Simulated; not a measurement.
**Molecular dynamics, with input and output: HfSiNH$_{9}$O$_{3}$ (part 1 of 3)**

HfSiNH$_{9}$O$_{3}$, computed with RHF/def2-SVP.

It belongs to a series of runs on one base structure; here: dynamics from the highest image of the converged band. Figures and captions count atoms from 1; the log counts them from 0 in places.

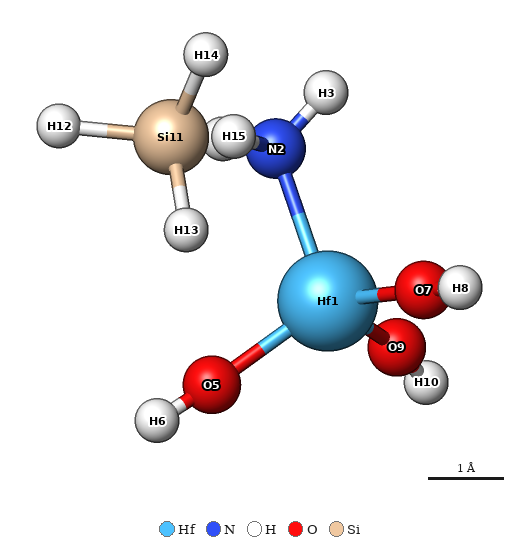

**Figure 1.** The input geometry (ball-and-stick view, seen at a tilt; atoms are numbered from 1 in the order of the input). Sticks mark near contacts. Bond lengths as drawn: Hf–N 2.21 Å, Hf–O 1.92 to 1.93 Å, H–N 1.01 to 1.24 Å, H–O 0.94 Å and H–Si 1.50 to 1.51 Å.

**Input file**
```yaml
crystal:
  periodic: [false, false, false]
  atoms:
    - { symbol: Hf, position_ang: [-0.201882, -0.341506, 0.071259] }
    - { symbol: "N", position_ang: [0.029786, 0.07254, 2.225557] }
    - { symbol: H, position_ang: [-0.777824, 0.327564, 2.775897] }
    - { symbol: H, position_ang: [0.599243, -0.537392, 2.794883] }
    - { symbol: O, position_ang: [1.546101, -0.648147, -0.673296] }
    - { symbol: H, position_ang: [2.393106, -0.569937, -1.073066] }
    - { symbol: O, position_ang: [-1.289328, 1.056005, -0.681871] }
    - { symbol: H, position_ang: [-1.664549, 1.810097, -1.098044] }
    - { symbol: O, position_ang: [-1.187389, -1.994157, -0.023656] }
    - { symbol: H, position_ang: [-1.572557, -2.82554, -0.2275] }
    - { symbol: Si, position_ang: [1.738844, 2.718192, 1.456284] }
    - { symbol: H, position_ang: [3.16694, 2.721827, 1.927446] }
    - { symbol: H, position_ang: [1.883282, 2.945744, -0.030359] }
    - { symbol: H, position_ang: [1.20066, 4.035148, 1.940266] }
    - { symbol: H, position_ang: [0.688169, 1.10966, 2.036497] }
basis:
  gaussian: { orbitals: def2-SVP }
hamiltonian:
  xc: hf
md:
  timestep: 0.5
  n_steps: 200
  ensemble: nve
  temperature: 300.0
  initial_velocities: maxwell_boltzmann
  seed: 3046
```

Run on 4 threads of Arm Neoverse V1, 24 GiB of memory available, shared host.

Launched with:
```bash
dft run input.yaml --threads 4 --pin off --max-ram 5120MiB --backend cpu --events-out ev --progress --plain --runs-dir out
```

**Output**
```
Engine: dft, aarch64-unknown-linux-gnu
Functional definition: HF
  exchange = exact_x
  correlation = 0
1585 factors; integrals over basis functions are off by at most 3.2e-4 eV
mean field evaluation 1: about -16876.8314 eV, gradient 6.6e1 eV
mean field evaluation 2: about -16876.9354 eV, gradient 6.6e1 eV
mean field evaluation 4: about -16885.1390 eV, gradient 3.7e0 eV
mean field evaluation 8: about -16885.2259 eV, gradient 3.3e-1 eV
mean field -16885.22657103 eV, -620.5206312677 hartree, gradient 2.0e-5 eV, S^2 0.000000; 0 other end points of the search recorded, 0 dependent functions left out
the calculation of the forces begins
reference -16885.22657103 eV, -620.5206312677 hartree; 33, 33 occupied and 118, 118 virtual orbitals, 1585 factors
md step     0: t =     0.00 fs  T =   300.0 K  F+E_penalty+E_count = -16885.22657103 eV  E_kin = 0.504114 eV  conserved = -16884.72245703 eV  (36 SCF iters)
these checks for a lower state are left out or cut short: starts, cluster_reference, orbital_swaps, neighbouring_geometries, increment
1585 factors; integrals over basis functions are off by at most 3.3e-4 eV
mean field evaluation 16: about -16885.0184 eV, gradient 4.5e0 eV
mean field -16885.22233025 eV, -620.5204754219 hartree, gradient 9.9e-6 eV, S^2 0.000000; 0 other end points of the search recorded, 0 dependent functions left out
the calculation of the forces begins
reference -16885.22233025 eV, -620.5204754219 hartree; 33, 33 occupied and 118, 118 virtual orbitals, 1585 factors
md step     1: t =     0.50 fs  T =   297.6 K  F+E_penalty+E_count = -16885.22233025 eV  E_kin = 0.500028 eV  conserved = -16884.72230247 eV  (38 SCF iters)
[... from here on the SCF iterations and repeated set-up lines of each step are left out, up to the last step ...]
md step     2: t =     1.00 fs  T =   290.9 K  F+E_penalty+E_count = -16885.21084438 eV  E_kin = 0.488869 eV  conserved = -16884.72197501 eV  (39 SCF iters)
md step     3: t =     1.50 fs  T =   282.9 K  F+E_penalty+E_count = -16885.19704581 eV  E_kin = 0.475412 eV  conserved = -16884.72163415 eV  (39 SCF iters)
md step     4: t =     2.00 fs  T =   276.5 K  F+E_penalty+E_count = -16885.18609661 eV  E_kin = 0.464658 eV  conserved = -16884.72143820 eV  (38 SCF iters)
md step     5: t =     2.50 fs  T =   273.5 K  F+E_penalty+E_count = -16885.18102607 eV  E_kin = 0.459610 eV  conserved = -16884.72141562 eV  (38 SCF iters)
md step     6: t =     3.00 fs  T =   274.3 K  F+E_penalty+E_count = -16885.18231071 eV  E_kin = 0.460868 eV  conserved = -16884.72144304 eV  (38 SCF iters)
md step     7: t =     3.50 fs  T =   278.7 K  F+E_penalty+E_count = -16885.18971979 eV  E_kin = 0.468368 eV  conserved = -16884.72135186 eV  (38 SCF iters)
md step     8: t =     4.00 fs  T =   287.9 K  F+E_penalty+E_count = -16885.20486721 eV  E_kin = 0.483807 eV  conserved = -16884.72105974 eV  (38 SCF iters)
md step     9: t =     4.50 fs  T =   304.6 K  F+E_penalty+E_count = -16885.23253169 eV  E_kin = 0.511913 eV  conserved = -16884.72061899 eV  (38 SCF iters)
md step    10: t =     5.00 fs  T =   333.1 K  F+E_penalty+E_count = -16885.27994947 eV  E_kin = 0.559763 eV  conserved = -16884.72018622 eV  (38 SCF iters)
md step    11: t =     5.50 fs  T =   377.6 K  F+E_penalty+E_count = -16885.35449606 eV  E_kin = 0.634527 eV  conserved = -16884.71996860 eV  (37 SCF iters)
md step    12: t =     6.00 fs  T =   440.6 K  F+E_penalty+E_count = -16885.46059139 eV  E_kin = 0.740405 eV  conserved = -16884.72018656 eV  (38 SCF iters)
md step    13: t =     6.50 fs  T =   521.0 K  F+E_penalty+E_count = -16885.59647449 eV  E_kin = 0.875428 eV  conserved = -16884.72104621 eV  (37 SCF iters)
md step    14: t =     7.00 fs  T =   612.1 K  F+E_penalty+E_count = -16885.75131952 eV  E_kin = 1.028620 eV  conserved = -16884.72269975 eV  (37 SCF iters)
md step    15: t =     7.50 fs  T =   701.1 K  F+E_penalty+E_count = -16885.90332578 eV  E_kin = 1.178155 eV  conserved = -16884.72517091 eV  (37 SCF iters)
md step    16: t =     8.00 fs  T =   768.7 K  F+E_penalty+E_count = -16886.01994934 eV  E_kin = 1.291731 eV  conserved = -16884.72821786 eV  (37 SCF iters)
md step    17: t =     8.50 fs  T =   792.3 K  F+E_penalty+E_count = -16886.06238982 eV  E_kin = 1.331286 eV  conserved = -16884.73110400 eV  (37 SCF iters)
md step    18: t =     9.00 fs  T =   753.0 K  F+E_penalty+E_count = -16885.99763487 eV  E_kin = 1.265276 eV  conserved = -16884.73235909 eV  (37 SCF iters)
md step    19: t =     9.50 fs  T =   649.0 K  F+E_penalty+E_count = -16885.82064640 eV  E_kin = 1.090571 eV  conserved = -16884.73007528 eV  (39 SCF iters)
md step    20: t =    10.00 fs  T =   509.9 K  F+E_penalty+E_count = -16885.58048207 eV  E_kin = 0.856901 eV  conserved = -16884.72358113 eV  (37 SCF iters)
md step    21: t =    10.50 fs  T =   398.2 K  F+E_penalty+E_count = -16885.38500099 eV  E_kin = 0.669103 eV  conserved = -16884.71589806 eV  (37 SCF iters)
md step    22: t =    11.00 fs  T =   380.5 K  F+E_penalty+E_count = -16885.35239460 eV  E_kin = 0.639409 eV  conserved = -16884.71298548 eV  (37 SCF iters)
md step    23: t =    11.50 fs  T =   481.1 K  F+E_penalty+E_count = -16885.52604316 eV  E_kin = 0.808466 eV  conserved = -16884.71757762 eV  (37 SCF iters)
md step    24: t =    12.00 fs  T =   661.4 K  F+E_penalty+E_count = -16885.83705110 eV  E_kin = 1.111430 eV  conserved = -16884.72562138 eV  (37 SCF iters)
md step    25: t =    12.50 fs  T =   850.3 K  F+E_penalty+E_count = -16886.16028332 eV  E_kin = 1.428903 eV  conserved = -16884.73138071 eV  (37 SCF iters)
md step    26: t =    13.00 fs  T =   990.7 K  F+E_penalty+E_count = -16886.39764522 eV  E_kin = 1.664825 eV  conserved = -16884.73282022 eV  (37 SCF iters)
md step    27: t =    13.50 fs  T =  1060.3 K  F+E_penalty+E_count = -16886.51297061 eV  E_kin = 1.781727 eV  conserved = -16884.73124337 eV  (37 SCF iters)
md step    28: t =    14.00 fs  T =  1064.6 K  F+E_penalty+E_count = -16886.51761066 eV  E_kin = 1.788960 eV  conserved = -16884.72865074 eV  (37 SCF iters)
md step    29: t =    14.50 fs  T =  1021.2 K  F+E_penalty+E_count = -16886.44234462 eV  E_kin = 1.716070 eV  conserved = -16884.72627458 eV  (37 SCF iters)
md step    30: t =    15.00 fs  T =   948.5 K  F+E_penalty+E_count = -16886.31836887 eV  E_kin = 1.593888 eV  conserved = -16884.72448046 eV  (37 SCF iters)
md step    31: t =    15.50 fs  T =   861.4 K  F+E_penalty+E_count = -16886.17058912 eV  E_kin = 1.447422 eV  conserved = -16884.72316684 eV  (37 SCF iters)
md step    32: t =    16.00 fs  T =   771.2 K  F+E_penalty+E_count = -16886.01810955 eV  E_kin = 1.295973 eV  conserved = -16884.72213617 eV  (37 SCF iters)
md step    33: t =    16.50 fs  T =   687.5 K  F+E_penalty+E_count = -16885.87648744 eV  E_kin = 1.155188 eV  conserved = -16884.72129955 eV  (36 SCF iters)
md step    34: t =    17.00 fs  T =   617.7 K  F+E_penalty+E_count = -16885.75862176 eV  E_kin = 1.037921 eV  conserved = -16884.72070043 eV  (37 SCF iters)
md step    35: t =    17.50 fs  T =   567.4 K  F+E_penalty+E_count = -16885.67388145 eV  E_kin = 0.953483 eV  conserved = -16884.72039886 eV  (37 SCF iters)
md step    36: t =    18.00 fs  T =   539.6 K  F+E_penalty+E_count = -16885.62711744 eV  E_kin = 0.906764 eV  conserved = -16884.72035296 eV  (38 SCF iters)
md step    37: t =    18.50 fs  T =   534.9 K  F+E_penalty+E_count = -16885.61924966 eV  E_kin = 0.898824 eV  conserved = -16884.72042601 eV  (37 SCF iters)
md step    38: t =    19.00 fs  T =   552.7 K  F+E_penalty+E_count = -16885.64929811 eV  E_kin = 0.928790 eV  conserved = -16884.72050765 eV  (37 SCF iters)
md step    39: t =    19.50 fs  T =   592.4 K  F+E_penalty+E_count = -16885.71607451 eV  E_kin = 0.995454 eV  conserved = -16884.72062061 eV  (37 SCF iters)
md step    40: t =    20.00 fs  T =   652.8 K  F+E_penalty+E_count = -16885.81794056 eV  E_kin = 1.097020 eV  conserved = -16884.72092074 eV  (36 SCF iters)
md step    41: t =    20.50 fs  T =   731.3 K  F+E_penalty+E_count = -16885.95054006 eV  E_kin = 1.228916 eV  conserved = -16884.72162407 eV  (39 SCF iters)
md step    42: t =    21.00 fs  T =   821.6 K  F+E_penalty+E_count = -16886.10360425 eV  E_kin = 1.380684 eV  conserved = -16884.72292029 eV  (37 SCF iters)
md step    43: t =    21.50 fs  T =   912.5 K  F+E_penalty+E_count = -16886.25822445 eV  E_kin = 1.533321 eV  conserved = -16884.72490326 eV  (37 SCF iters)
md step    44: t =    22.00 fs  T =   986.9 K  F+E_penalty+E_count = -16886.38584299 eV  E_kin = 1.658361 eV  conserved = -16884.72748209 eV  (37 SCF iters)
md step    45: t =    22.50 fs  T =  1023.7 K  F+E_penalty+E_count = -16886.45045770 eV  E_kin = 1.720239 eV  conserved = -16884.73021831 eV  (37 SCF iters)
md step    46: t =    23.00 fs  T =  1002.3 K  F+E_penalty+E_count = -16886.41640378 eV  E_kin = 1.684295 eV  conserved = -16884.73210927 eV  (37 SCF iters)
md step    47: t =    23.50 fs  T =   912.1 K  F+E_penalty+E_count = -16886.26429368 eV  E_kin = 1.532696 eV  conserved = -16884.73159780 eV  (37 SCF iters)
md step    48: t =    24.00 fs  T =   765.4 K  F+E_penalty+E_count = -16886.01360151 eV  E_kin = 1.286201 eV  conserved = -16884.72740002 eV  (37 SCF iters)
md step    49: t =    24.50 fs  T =   606.0 K  F+E_penalty+E_count = -16885.73855048 eV  E_kin = 1.018239 eV  conserved = -16884.72031111 eV  (37 SCF iters)
md step    50: t =    25.00 fs  T =   498.5 K  F+E_penalty+E_count = -16885.55197393 eV  E_kin = 0.837679 eV  conserved = -16884.71429452 eV  (37 SCF iters)
md step    51: t =    25.50 fs  T =   494.9 K  F+E_penalty+E_count = -16885.54554123 eV  E_kin = 0.831661 eV  conserved = -16884.71388028 eV  (39 SCF iters)
md step    52: t =    26.00 fs  T =   598.9 K  F+E_penalty+E_count = -16885.72563923 eV  E_kin = 1.006338 eV  conserved = -16884.71930151 eV  (37 SCF iters)
md step    53: t =    26.50 fs  T =   764.0 K  F+E_penalty+E_count = -16886.01010749 eV  E_kin = 1.283880 eV  conserved = -16884.72622730 eV  (37 SCF iters)
md step    54: t =    27.00 fs  T =   927.6 K  F+E_penalty+E_count = -16886.28923200 eV  E_kin = 1.558680 eV  conserved = -16884.73055188 eV  (37 SCF iters)
md step    55: t =    27.50 fs  T =  1044.9 K  F+E_penalty+E_count = -16886.48708944 eV  E_kin = 1.755753 eV  conserved = -16884.73133689 eV  (37 SCF iters)
md step    56: t =    28.00 fs  T =  1100.9 K  F+E_penalty+E_count = -16886.57970004 eV  E_kin = 1.849856 eV  conserved = -16884.72984367 eV  (37 SCF iters)
md step    57: t =    28.50 fs  T =  1102.2 K  F+E_penalty+E_count = -16886.57970400 eV  E_kin = 1.852077 eV  conserved = -16884.72762743 eV  (37 SCF iters)
md step    58: t =    29.00 fs  T =  1064.3 K  F+E_penalty+E_count = -16886.51407709 eV  E_kin = 1.788450 eV  conserved = -16884.72562688 eV  (37 SCF iters)
md step    59: t =    29.50 fs  T =  1002.9 K  F+E_penalty+E_count = -16886.40938387 eV  E_kin = 1.685230 eV  conserved = -16884.72415359 eV  (38 SCF iters)
md step    60: t =    30.00 fs  T =   930.1 K  F+E_penalty+E_count = -16886.28607518 eV  E_kin = 1.562921 eV  conserved = -16884.72315393 eV  (37 SCF iters)
md step    61: t =    30.50 fs  T =   854.6 K  F+E_penalty+E_count = -16886.15852688 eV  E_kin = 1.436094 eV  conserved = -16884.72243249 eV  (37 SCF iters)
md step    62: t =    31.00 fs  T =   783.0 K  F+E_penalty+E_count = -16886.03752910 eV  E_kin = 1.315730 eV  conserved = -16884.72179904 eV  (39 SCF iters)
md step    63: t =    31.50 fs  T =   721.1 K  F+E_penalty+E_count = -16885.93288020 eV  E_kin = 1.211714 eV  conserved = -16884.72116639 eV  (37 SCF iters)
md step    64: t =    32.00 fs  T =   674.8 K  F+E_penalty+E_count = -16885.85447150 eV  E_kin = 1.133874 eV  conserved = -16884.72059773 eV  (38 SCF iters)
md step    65: t =    32.50 fs  T =   649.2 K  F+E_penalty+E_count = -16885.81119132 eV  E_kin = 1.090943 eV  conserved = -16884.72024839 eV  (38 SCF iters)
md step    66: t =    33.00 fs  T =   647.6 K  F+E_penalty+E_count = -16885.80851561 eV  E_kin = 1.088284 eV  conserved = -16884.72023200 eV  (38 SCF iters)
md step    67: t =    33.50 fs  T =   670.2 K  F+E_penalty+E_count = -16885.84678690 eV  E_kin = 1.126270 eV  conserved = -16884.72051721 eV  (38 SCF iters)
md step    68: t =    34.00 fs  T =   714.5 K  F+E_penalty+E_count = -16885.92165976 eV  E_kin = 1.200695 eV  conserved = -16884.72096481 eV  (37 SCF iters)
md step    69: t =    34.50 fs  T =   776.4 K  F+E_penalty+E_count = -16886.02618160 eV  E_kin = 1.304716 eV  conserved = -16884.72146540 eV  (37 SCF iters)
md step    70: t =    35.00 fs  T =   851.3 K  F+E_penalty+E_count = -16886.15251548 eV  E_kin = 1.430471 eV  conserved = -16884.72204449 eV  (37 SCF iters)
md step    71: t =    35.50 fs  T =   933.6 K  F+E_penalty+E_count = -16886.29172284 eV  E_kin = 1.568857 eV  conserved = -16884.72286555 eV  (37 SCF iters)
md step    72: t =    36.00 fs  T =  1016.1 K  F+E_penalty+E_count = -16886.43154451 eV  E_kin = 1.707396 eV  conserved = -16884.72414855 eV  (37 SCF iters)
md step    73: t =    36.50 fs  T =  1087.5 K  F+E_penalty+E_count = -16886.55342835 eV  E_kin = 1.827379 eV  conserved = -16884.72604925 eV  (37 SCF iters)
md step    74: t =    37.00 fs  T =  1132.1 K  F+E_penalty+E_count = -16886.63079427 eV  E_kin = 1.902317 eV  conserved = -16884.72847775 eV  (37 SCF iters)
md step    75: t =    37.50 fs  T =  1131.0 K  F+E_penalty+E_count = -16886.63131818 eV  E_kin = 1.900472 eV  conserved = -16884.73084659 eV  (38 SCF iters)
md step    76: t =    38.00 fs  T =  1068.1 K  F+E_penalty+E_count = -16886.52676626 eV  E_kin = 1.794890 eV  conserved = -16884.73187624 eV  (38 SCF iters)
md step    77: t =    38.50 fs  T =   941.8 K  F+E_penalty+E_count = -16886.31240151 eV  E_kin = 1.582501 eV  conserved = -16884.72990101 eV  (38 SCF iters)
md step    78: t =    39.00 fs  T =   777.0 K  F+E_penalty+E_count = -16886.02995756 eV  E_kin = 1.305707 eV  conserved = -16884.72425097 eV  (38 SCF iters)
md step    79: t =    39.50 fs  T =   628.6 K  F+E_penalty+E_count = -16885.77350082 eV  E_kin = 1.056356 eV  conserved = -16884.71714466 eV  (38 SCF iters)
md step    80: t =    40.00 fs  T =   559.4 K  F+E_penalty+E_count = -16885.65329528 eV  E_kin = 0.939940 eV  conserved = -16884.71335521 eV  (38 SCF iters)
md step    81: t =    40.50 fs  T =   601.4 K  F+E_penalty+E_count = -16885.72652312 eV  E_kin = 1.010641 eV  conserved = -16884.71588239 eV  (37 SCF iters)
md step    82: t =    41.00 fs  T =   733.7 K  F+E_penalty+E_count = -16885.95532568 eV  E_kin = 1.232825 eV  conserved = -16884.72250034 eV  (37 SCF iters)
md step    83: t =    41.50 fs  T =   898.1 K  F+E_penalty+E_count = -16886.23758018 eV  E_kin = 1.509102 eV  conserved = -16884.72847790 eV  (41 SCF iters)
md step    84: t =    42.00 fs  T =  1037.8 K  F+E_penalty+E_count = -16886.47499034 eV  E_kin = 1.743854 eV  conserved = -16884.73113638 eV  (38 SCF iters)
md step    85: t =    42.50 fs  T =  1121.7 K  F+E_penalty+E_count = -16886.61559258 eV  E_kin = 1.884867 eV  conserved = -16884.73072513 eV  (37 SCF iters)
md step    86: t =    43.00 fs  T =  1145.9 K  F+E_penalty+E_count = -16886.65430836 eV  E_kin = 1.925576 eV  conserved = -16884.72873210 eV  (38 SCF iters)
md step    87: t =    43.50 fs  T =  1122.7 K  F+E_penalty+E_count = -16886.61300712 eV  E_kin = 1.886562 eV  conserved = -16884.72644466 eV  (37 SCF iters)
md step    88: t =    44.00 fs  T =  1069.2 K  F+E_penalty+E_count = -16886.52127332 eV  E_kin = 1.796736 eV  conserved = -16884.72453712 eV  (37 SCF iters)
```

The run behind this (15 atoms in its input) took 6.3 min of wall time on 4 threads of Arm Neoverse V1. The machine was shared, so the time is rough. The program was a development build.
